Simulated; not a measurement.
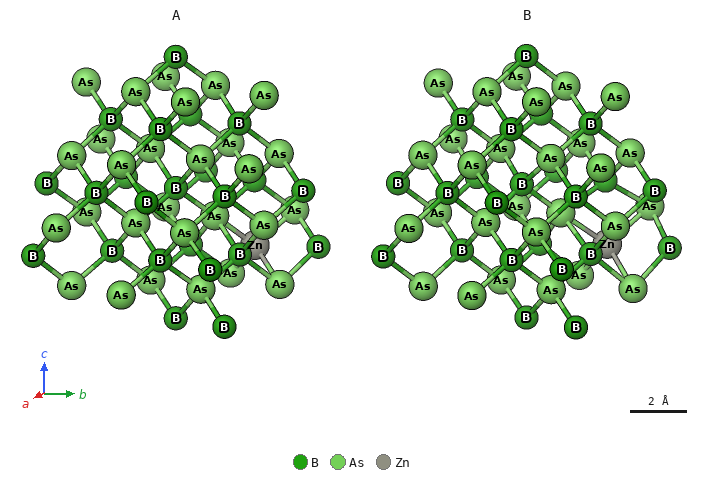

Two geometries of a defect cell of composition B$_{32}$As$_{32}$Zn, drawn at one scale. One is the start of a relaxation, the other its converged end. Style: ball-and-stick. Shown: the atoms within 5.8 Å of the atom that moves most (axes of the cell of the calculation (origin shifted)), slightly off an axis.

All numbers below come from DFT, PBEsol, PAW, plane waves. Settings: plane-wave cutoff 420 eV; k-point mesh 1 × 1 × 1; mesh shifted by (0.25, 0.25, 0.25); no spin polarisation; atoms relaxed in a fixed cell; force threshold 0.03 eV/Å; at most 80 steps.

Q: Which geometry has the lower energy?

A: Structure B is the relaxed one. After 7 accepted moves (8 points after the start) the energy has fallen by 2.817 eV per cell of the calculation. The largest force component goes from 3.3 to 0.011 eV/Å. The line search rejected the trial step at point 7 of the run. The atom that moves furthest is a B atom (0.24 Å along [1 −2 2]). By element the largest moves are B 0.24 Å, As 0.23 Å, Zn 0.11 Å. The cell stays as it was. Some distances before and after: As–Zn 2.108 → 2.324 Å, As–Zn 2.072 → 2.276 Å, As–B 2.026 → 2.171 Å, As–B 2.138 → 2.020 Å. Bond angles that change, for instance: As–B–As 110.2° → 122.0°, B–As–Zn 69.8° → 62.3°, B–As–B 109.0° → 101.9°.

Run time: a run of the PBEsol relaxation behind this (65 atoms in its input) took 7.2 s on one NVIDIA GB200 GPU, with 8 threads of Arm Neoverse V2. The command was `dft run in.yaml --threads 8 --pin off --max-ram 118750MiB --runs-dir r --events-out ev --progress --plain --backend cuda --devices 0, --max-vram 170GiB`. The host was shared, and the program was a development build.
